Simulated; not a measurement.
# SnH₂F: single-point calculation

System: SnH₂F, multiplicity 2.
Method: CCSDTQ/STO-3G, UHF.

A bond length was changed on purpose from its optimised value. The run did not end well.

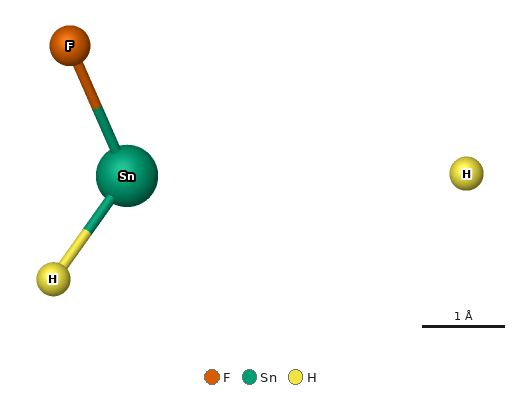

Figure 1. The input geometry (ball-and-stick view, seen on its broad side). Sticks mark near contacts.

### Input
```yaml
crystal:
  periodic: [false, false, false]
  atoms:
    - {symbol: F, position_ang: [-2.103690, -2.692556, 1.013293]}
    - {symbol: Sn, position_ang: [-0.522790, -2.744756, -0.095707]}
    - {symbol: H, position_ang: [0.633010, -3.556956, 0.896693]}
    - {symbol: H, position_ang: [0.395700, 1.426200, -0.716700]}
basis:
  gaussian:
    orbitals: STO-3G
correlation:
  method: ccsdtq
  frozen_orbitals: {F: 1, H: 0, Sn: 18}
scf:
  omitted_lower_state_checks: [cluster_reference, increment]
magnetization:
  spin_polarized: true
  initial_magnetization: 1
accuracy: high
```

Machine: 1 thread of Arm Neoverse V2, 24 GiB of memory available, shared host.

Launched with:
```bash
dft run molecule.yaml --threads 1 --pin off --max-ram 2610MiB --events-out events.jsonl --progress --plain --runs-dir runs
```

### The program's output
```
Functional definition: HF
  name "HF"
  exchange = exact_x
  correlation = 0
these checks for a lower state are left out or cut short: cluster_reference, increment
599 factors; integrals over basis functions are off by at most 4.9e-9 eV
mean field evaluation 1: about -164952.9471 eV, gradient 1.3e1 eV
mean field evaluation 2: about -164952.9938 eV, gradient 1.3e1 eV
mean field evaluation 4: about -164954.7685 eV, gradient 5.2e0 eV
mean field evaluation 8: about -164958.0065 eV, gradient 9.2e0 eV
mean field evaluation 16: about -164963.5284 eV, gradient 1.6e-2 eV
mean field evaluation 32: about -164963.5284 eV, gradient 3.8e-4 eV
mean field evaluation 64: about -164964.3155 eV, gradient 2.6e-8 eV
mean field evaluation 96: about -164963.5348 eV, gradient 2.3e-1 eV
mean field -164964.31732197 eV, -6062.3268447522 hartree, gradient 3.5e-8 eV, S^2 1.008814; 11 other end points of the search recorded, 0 dependent functions left out
19 core orbitals not correlated: weight in the atoms' cores, before any rotation towards them, 1.000 or more for the frozen orbitals, at most 0.000 for the correlated occupied ones
reference -164964.31732197 eV, -6062.3268447522 hartree; 12, 11 occupied and 3, 4 virtual orbitals, 599 factors
second order -1.24440510 eV of doubles, -0.00000000 eV of singles
cycle   1  -1.40666313 eV  change   -1.6e-1 eV  update   1.1e-1
cycle   2  -1.63154816 eV  change   -2.2e-1 eV  update   7.9e-2
cycle   3  -1.82607308 eV  change   -1.9e-1 eV  update   5.2e-2
cycle   4  -1.90090069 eV  change   -7.5e-2 eV  update   3.7e-2
cycle   5  -1.94403401 eV  change   -4.3e-2 eV  update   3.9e-2
cycle   6  -1.97260659 eV  change   -2.9e-2 eV  update   3.6e-2
cycle   7  -2.00528682 eV  change   -3.3e-2 eV  update   1.6e-2
cycle   8  -1.99995037 eV  change    5.3e-3 eV  update   2.4e-2
cycle   9  -1.98997901 eV  change    1.0e-2 eV  update   1.0e-2
cycle  10  -2.00753758 eV  change   -1.8e-2 eV  update   1.0e-2
```

### What the run reported

```tsv
quantity	value
outcome	stopped at the time limit
wall time	2.3 min
peak memory	1.3 GiB
```

### What went wrong

The run was cut off by its time limit, so the output is incomplete.
